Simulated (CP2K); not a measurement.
# C8H18O (SMILES CCCCCCCCO) at PM6

What is the energy difference between two shapes of C8H18O at PM6? 

The calculation is run with CP2K 2026.2.

1 further run of the same task is left out (set aside as unsound or not needed).

## Step 1: The molecule

C8H18O has 27 atoms, charge 0, and is taken as a singlet. SMILES: `CCCCCCCCO`. The shape is that of a GFN2-xTB optimisation. This is one conformer, not always the lowest.

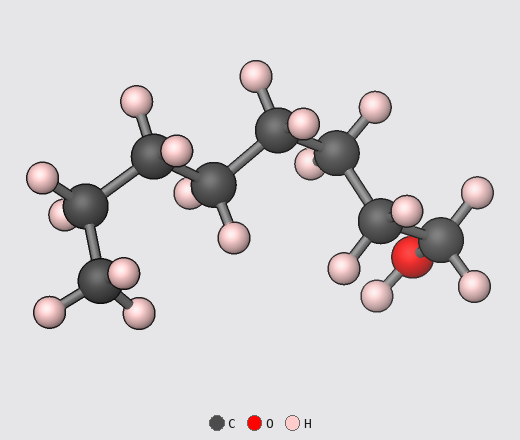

The structure, seen from a chosen angle (carbon dark grey, oxygen red, hydrogen pink).

## Step 2: Energy and forces at PM6

Contents of molecule.xyz:

```xyz
27

C     -2.236770    -2.619120    -1.001900
C     -2.446610    -1.297200    -1.731670
C     -2.121650    -0.074300    -0.873120
C     -0.635340     0.062210    -0.547640
C     -0.347710     1.351570     0.219770
C      1.139290     1.591100     0.478920
C      1.748420     0.606500     1.475630
C      3.221560     0.916850     1.745760
O      4.025650     0.827530     0.593870
H     -1.188120    -2.770750    -0.759590
H     -2.562650    -3.449750    -1.624390
H     -2.810750    -2.638120    -0.077790
H     -3.490940    -1.232510    -2.046850
H     -1.829070    -1.278240    -2.632810
H     -2.691300    -0.127810     0.057980
H     -2.446900     0.822810    -1.406260
H     -0.062460     0.062010    -1.478320
H     -0.315890    -0.794580     0.045890
H     -0.738360     2.194120    -0.356500
H     -0.881240     1.330740     1.173270
H      1.269870     2.602270     0.871610
H      1.689350     1.533070    -0.462530
H      1.669320    -0.413250     1.089880
H      1.204280     0.651930     2.421100
H      3.333380     1.945710     2.096920
H      3.601970     0.241260     2.528070
H      3.902670    -0.044060     0.200710
```

Contents of gas.inp:

```
&FORCE_EVAL
   METHOD QUICKSTEP
   &DFT
      # Quickstep
      &QS
         METHOD PM6
         EPS_DEFAULT 1.0E-10
         &SE
            &COULOMB
               CUTOFF [angstrom] 50
               RC_RANGE [angstrom] 0
            &END COULOMB
            &EXCHANGE
               CUTOFF [angstrom] 50
               RC_RANGE [angstrom] 0
            &END EXCHANGE
         &END SE
      &END QS
      # no periodic images
      &POISSON
         PERIODIC NONE
         POISSON_SOLVER ANALYTIC
      &END POISSON
      &SCF
         SCF_GUESS ATOMIC
         EPS_SCF 1.0E-06
         MAX_SCF 100
         ADDED_MOS 4
         &DIAGONALIZATION
            ALGORITHM STANDARD
         &END DIAGONALIZATION
         &MIXING
            METHOD DIRECT_P_MIXING
            ALPHA 0.4
         &END MIXING
      &END SCF
      # extra output
      &PRINT
         &MOMENTS
            PERIODIC F
            REFERENCE COM
            MAX_MOMENT 1
         &END MOMENTS
         &MO ON
            ENERGIES T
            OCCUPATION_NUMBERS T
            NDIGITS 6
            &EACH
               QS_SCF 0
            &END EACH
            ADD_LAST NUMERIC
         &END MO
         &HIRSHFELD OFF
         &END HIRSHFELD
      &END PRINT
   &END DFT
   &SUBSYS
      &CELL
         ABC 17.5 16.1 15.2
         PERIODIC NONE
      &END CELL
      &TOPOLOGY
         COORD_FILE_NAME molecule.xyz
         COORD_FILE_FORMAT XYZ
         &CENTER_COORDINATES
         &END CENTER_COORDINATES
      &END TOPOLOGY
   &END SUBSYS
   &PRINT
      &FORCES ON
      &END FORCES
   &END PRINT
&END FORCE_EVAL

&GLOBAL
   PROJECT_NAME gas
   RUN_TYPE ENERGY_FORCE
   PRINT_LEVEL MEDIUM
&END GLOBAL
```

Run with:

```sh
$ OMP_NUM_THREADS=1 cp2k.psmp -i gas.inp -o gas.out
```

Output:

```text
CP2K| version string:                                       CP2K version 2026.2
[...]
 GLOBAL| Method name                                                        CP2K
[...]
 GLOBAL| Run type                                                   ENERGY_FORCE
[...]
                             - Atoms:                                         27
[...]
                             - Spherical basis functions:                     54
[...]
 Number of electrons:                                                         56
[...]
     1 P_Mix/Diag. 0.40E+00    0.0     0.81734540       -39.0165324668 -3.90E+01
[...]
    17 DIIS/Diag.  0.28E-06    0.0     0.00000046       -55.7602165813 -7.67E-12
  *** SCF run converged in    17 steps ***
  Core-core repulsion energy [eV]:                           6587.20962599202085
  Core Hamiltonian energy [eV]:                             -2432.59639081763180
  Two-electron integral energy [eV]:                       -11343.85178498472305
  Electronic energy [eV]:                                   -8104.52228330999424
  Total energy [eV]:                                        -1517.31265731797225
  Atomic reference energy [eV]:                              1513.72016881177547
  Heat of formation [kcal/mol]:                               -82.84475959647159
[...]
 SE_DIPOLE| Moment [Debye]          1.45608296       1.18100981      -0.82053594
 SE_DIPOLE| Derivative [a.u.]       0.00000000       0.00000000       0.00000000
 ENERGY| Total FORCE_EVAL ( QS ) energy [hartree]            -55.760216581282549
 FORCES| Atomic forces [hartree/bohr]
 FORCES|   Atom     x               y               z               |f|
 FORCES|      1 -1.02298471E-03  2.19521288E-03 -1.18835586E-03   2.69771143E-03
 FORCES|      2  3.25744695E-03 -1.19957100E-03  3.31446092E-03   4.79953982E-03
 FORCES|      3  4.80733816E-04 -1.07420064E-03  6.79521223E-04   1.35895589E-03
 FORCES|      4  4.29699835E-05  8.41832369E-04 -8.21517418E-04   1.17703824E-03
 FORCES|      5  1.26151524E-03 -1.73926463E-03  1.32555093E-03   2.52458857E-03
 FORCES|      6 -2.10434903E-03 -3.99193578E-03  1.61859733E-03   4.79413115E-03
 FORCES|      7  2.57482300E-03  4.40847556E-06 -3.71998046E-03   4.52415600E-03
 FORCES|      8 -1.09444743E-02  2.00030202E-03  1.83314531E-02   2.14435282E-02
 FORCES|      9  8.02723910E-03  1.88304919E-03 -8.73693873E-03   1.20131819E-02
 FORCES|     10  4.04270725E-03 -1.76743300E-03  2.06640855E-03   4.87209869E-03
 FORCES|     11 -8.89995996E-04 -4.53411382E-03 -1.18451311E-03   4.77004741E-03
 FORCES|     12 -1.34511659E-03 -2.21076315E-03  4.35500620E-03   5.06585544E-03
 FORCES|     13 -7.63395262E-03  8.57218350E-04 -4.60458140E-03   8.95623949E-03
[...]
```

Run time: 0.51 s. Hardware: 1 thread of Arm Neoverse N1, shared host; peak memory 0.14 GiB.

## Step 3: The distorted shape

Contents of molecule.xyz:

```xyz
27

C     -2.261266    -2.642101    -0.994912
C     -2.469919    -1.178505    -1.720707
C     -2.062401    -0.144734    -0.873634
C     -0.594789     0.065201    -0.555723
C     -0.373340     1.372745     0.242047
C      1.141889     1.556455     0.470242
C      1.688042     0.555414     1.594357
C      3.197390     0.856877     1.747902
O      4.010168     0.746811     0.628333
H     -1.183827    -2.853054    -0.814885
H     -2.561054    -3.421322    -1.638326
H     -2.782444    -2.666244    -0.109841
H     -3.409082    -1.238194    -2.037799
H     -1.859479    -1.339271    -2.640451
H     -2.726676    -0.123659     0.114613
H     -2.457022     0.783127    -1.492959
H      0.019178     0.039442    -1.514167
H     -0.337587    -0.763218     0.060083
H     -0.731185     2.227845    -0.348073
H     -0.893812     1.346352     1.136827
H      1.237984     2.631416     0.870525
H      1.724220     1.502287    -0.413952
H      1.713372    -0.415307     1.101368
H      1.236857     0.659426     2.379435
H      3.381733     1.991187     2.023881
H      3.582620     0.212858     2.442191
H      3.995290    -0.122582     0.225461
```

Contents of molecule.inp:

```
&GLOBAL
    PROJECT molecule
    RUN_TYPE ENERGY_FORCE
    PRINT_LEVEL MEDIUM
&END GLOBAL
&FORCE_EVAL
    METHOD QS
    &DFT
        CHARGE 0
        MULTIPLICITY 1
        &QS
            METHOD PM6
            EPS_DEFAULT 1.0E-10
            &SE
                &COULOMB
                    CUTOFF [angstrom] 50
                    RC_RANGE [angstrom] 0
                &END COULOMB
                &EXCHANGE
                    CUTOFF [angstrom] 50
                    RC_RANGE [angstrom] 0
                &END EXCHANGE
            &END SE
        &END QS
        ! no periodic images
        &POISSON
            PERIODIC NONE
            POISSON_SOLVER ANALYTIC
        &END POISSON
        ! SCF settings
        &SCF
            SCF_GUESS ATOMIC
            EPS_SCF 1.0E-06
            MAX_SCF 100
            ADDED_MOS 4
            &DIAGONALIZATION
                ALGORITHM STANDARD
            &END DIAGONALIZATION
            &MIXING
                METHOD DIRECT_P_MIXING
                ALPHA 0.4
            &END MIXING
        &END SCF
        &PRINT
            &MOMENTS
                PERIODIC F
                REFERENCE COM
                MAX_MOMENT 1
            &END MOMENTS
            &MO ON
                ENERGIES T
                OCCUPATION_NUMBERS T
                NDIGITS 6
                &EACH
                    QS_SCF 0
                &END EACH
                ADD_LAST NUMERIC
            &END MO
            &HIRSHFELD OFF
            &END HIRSHFELD
        &END PRINT
    &END DFT
    ! structure
    &SUBSYS
        ! box in angstrom
        &CELL
            ABC [angstrom] 17.4 16.1 15.1
            PERIODIC NONE
        &END CELL
        &TOPOLOGY
            COORD_FILE_NAME molecule.xyz
            COORD_FILE_FORMAT XYZ
            &CENTER_COORDINATES
            &END CENTER_COORDINATES
        &END TOPOLOGY
    &END SUBSYS
    &PRINT
        &FORCES ON
        &END FORCES
    &END PRINT
&END FORCE_EVAL
```

Run with:

```sh
$ OMP_NUM_THREADS=1 cp2k.psmp -i molecule.inp > molecule.out 2>&1
```

Output:

```text
CP2K| version string:                                       CP2K version 2026.2
[...]
 GLOBAL| Method name                                                        CP2K
[...]
 GLOBAL| Run type                                                   ENERGY_FORCE
[...]
                             - Atoms:                                         27
[...]
                             - Spherical basis functions:                     54
[...]
 Number of electrons:                                                         56
[...]
     1 P_Mix/Diag. 0.40E+00    0.0     0.83252361       -38.9037195100 -3.89E+01
[...]
    17 DIIS/Diag.  0.29E-06    0.0     0.00000042       -55.6818928418 -6.88E-12
  *** SCF run converged in    17 steps ***
  Core-core repulsion energy [eV]:                           6589.73965896431400
  Core Hamiltonian energy [eV]:                             -2433.87708019945785
  Two-electron integral energy [eV]:                       -11342.08787748590657
  Electronic energy [eV]:                                   -8104.92101894241205
  Total energy [eV]:                                        -1515.18135997809668
  Atomic reference energy [eV]:                              1513.72016881177547
  Heat of formation [kcal/mol]:                               -33.69587145221681
[...]
 SE_DIPOLE| Moment [Debye]          1.00802032       0.82062540      -0.29265765
 SE_DIPOLE| Derivative [a.u.]       0.00000000       0.00000000       0.00000000
 ENERGY| Total FORCE_EVAL ( QS ) energy [hartree]            -55.681892841809685
 FORCES| Atomic forces [hartree/bohr]
 FORCES|   Atom     x               y               z               |f|
 FORCES|      1  2.74078159E-02  3.29702507E-02 -2.68633890E-02   5.05951329E-02
 FORCES|      2  4.64412176E-02 -1.41177936E-01 -2.02225935E-02   1.49989831E-01
 FORCES|      3 -2.70027609E-02  1.09129764E-01  4.65614497E-02   1.21681647E-01
 FORCES|      4 -5.23370818E-03  9.02029917E-03 -1.36124890E-02   1.71481006E-02
 FORCES|      5  3.04974331E-02 -1.26834507E-02 -3.99503623E-02   5.18362305E-02
 FORCES|      6 -1.55324166E-02  1.53631739E-02  4.72661609E-02   5.20708464E-02
 FORCES|      7  6.22383470E-02  2.47949185E-02 -1.29828481E-01   1.46095292E-01
 FORCES|      8 -1.38708494E-02  5.47515770E-02  1.56873868E-02   5.86193633E-02
 FORCES|      9  1.14970918E-02  5.66574107E-03 -3.17544353E-02   3.42436549E-02
 FORCES|     10 -8.00411151E-03  7.68529634E-03  9.83307071E-04   1.11398597E-02
 FORCES|     11 -1.00229517E-02 -1.22279532E-02 -1.22974813E-02   2.00302383E-02
 FORCES|     12 -1.52357118E-02 -1.23567926E-03  2.76718545E-02   3.16130566E-02
 FORCES|     13 -6.13228561E-02  8.68214415E-03 -1.78802597E-02   6.44637572E-02
[...]
```

Wall time 0.53 s (1 thread of Arm Neoverse N1, shared host); peak memory 0.14 GiB.

## Step 4: What came out

Level: PM6.

| quantity | value |
| --- | --- |
| first shape: total energy | -55.76022 Eh |
| first shape: dipole moment | 2.05 D |
| first shape: HOMO energy | -10.38 eV |
| first shape: LUMO energy | 2.95 eV |
| first shape: HOMO–LUMO gap | 13.33 eV |
| first shape: heat of formation at this unrelaxed shape | -82.8 kcal/mol |
| first shape: largest force on an atom | 1.103 eV/Å |
| distorted shape: total energy | -55.68189 Eh |
| distorted shape: dipole moment | 1.33 D |
| distorted shape: HOMO energy | -10.38 eV |
| distorted shape: LUMO energy | 2.89 eV |
| distorted shape: HOMO–LUMO gap | 13.26 eV |
| distorted shape: heat of formation at this unrelaxed shape | -33.7 kcal/mol |
| distorted shape: largest force on an atom | 7.713 eV/Å |
| energy change with the atoms displaced | 2.131 eV |

What this shows: With the atoms displaced the energy rises by 2.13 eV (49 kcal/mol). The first shape isn't relaxed at this level, so the change isn't measured from a minimum. The largest force (first shape) is 1.10 eV/Å: the shape isn't a stationary point for this species at this level.
